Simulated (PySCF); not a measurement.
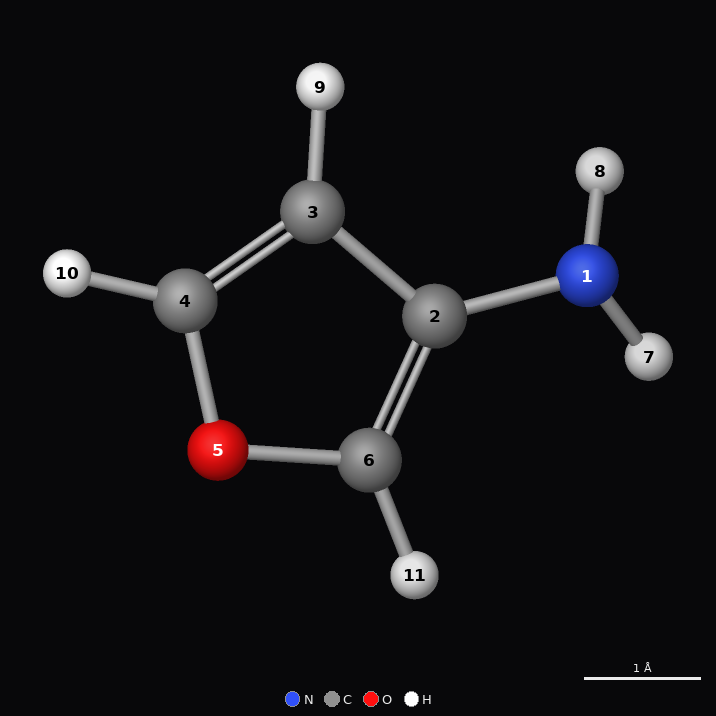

Numbered structure. Computed geometry: PBE0-D3(BJ)/def2-SVP optimisation. No frequency run is at hand to confirm it as a minimum.

> How are the neighbours of atom 6 arranged?

C6 has 3 neighbours (C2 at 1.37, O5 at 1.36, H11 at 1.09 Å); the arrangement is trigonal planar.

> How are the neighbours of atom 3 arranged?

C3 has 3 neighbours (C2 at 1.44, C4 at 1.36, H9 at 1.09 Å); the arrangement is trigonal planar.

> How are the neighbours of atom 4 arranged?

C4 has 3 neighbours (C3 at 1.36, O5 at 1.34, H10 at 1.09 Å); the arrangement is trigonal planar.

> Describe the coordination of atom 2.

C2 has 3 neighbours (N1 at 1.39, C3 at 1.44, C6 at 1.37 Å); the arrangement is trigonal planar.

> What is the dihedral angle N1–C2–C3–C4?

177° in size, that is anti.

Cost: the PBE0-D3(BJ)/def2-SVP geometry optimisation behind this (11 atoms in its input) took 19 s of wall time on one thread (processor not recorded).
